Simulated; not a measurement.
EuF₂ (3 atoms in the cell), run with an electronic-structure code.

```
crystal:
  lattice:
    - [-1.6978100393, 1.6978100393, 3.7283860765]
    - [1.6978100393, -1.6978100393, 3.7283860765]
    - [1.6978100393, 1.6978100393, -3.7283860765]
  atoms:
    - { symbol: Eu, position: [0.0, 0.0, 0.0], spin: 7.0 }
    - { symbol: F, position: [0.3410199633, 0.3410199633, 0.0] }
    - { symbol: F, position: [0.6589800367, 0.6589800367, 0.0] }
basis:
  ecutwfc: 420
  ecutrho_ratio: 4
kpoints:
  mp_grid: { grid: [14, 14, 14] }
hamiltonian:
  xc: pbe
  hubbard: { sites: [{ species: Eu, l: f, u_eff: -5.0 }] }
scf:
  occupations: { method: gaussian, width: 0.05 }
  max_iter: 50
output:
  forces: true
  stress: true
magnetization:
  spin_polarized: true
```

Run as:
```bash
dft run input.yaml --threads 2 --pin off --max-ram 2662MiB --backend cpu --events-out ev --progress --plain --runs-dir out
```

Will this run converge, and how?

Not converged after 50 iterations. The residual comes down slowly and unevenly, and has reached only 2.4 × 10⁻⁵ when the run stops. The program keeps the magnetisation out of the quasi-Newton mixer until iteration 5 and then restarts the mixer with it. The net moment goes from −7.0 to 0.0 μB per cell, with excursions between −7.0 and 0.5 on the way, though in an unconverged run this needn't be final. The input holds a fault, an enormous or negative U: hamiltonian.hubbard set to {"sites": [{"species": "Eu", "l": "f", "u_eff": -5.0}]}.

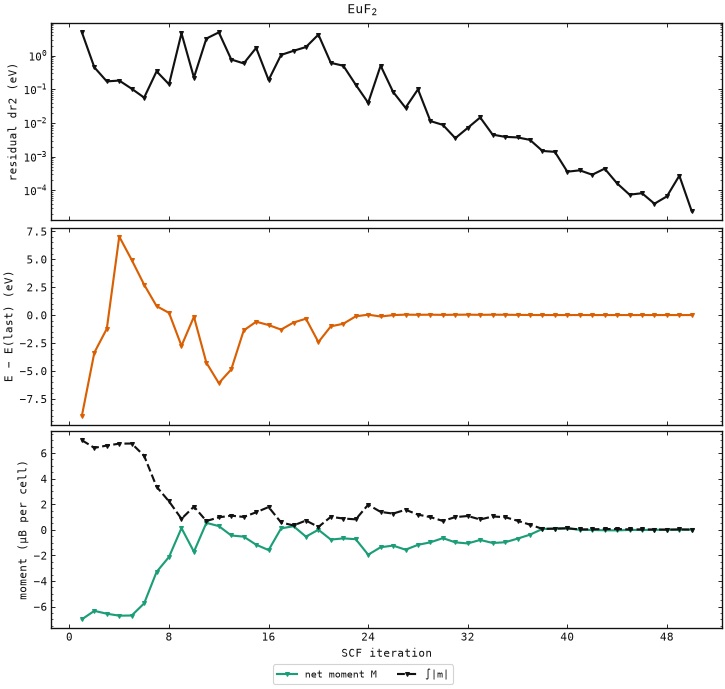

SCF iterations of a calculation: density residual dr2, Harris–Foulkes energy less its last value, magnetic moments. dr2 is the charge part; the magnetisation has a residual of its own.

Cost: the run behind this (3 atoms in its input) lasted 54 s of wall time on 2 threads of Arm Neoverse V2, with a peak memory of 0.64 GiB. The host was shared with other jobs. The program was a development build.
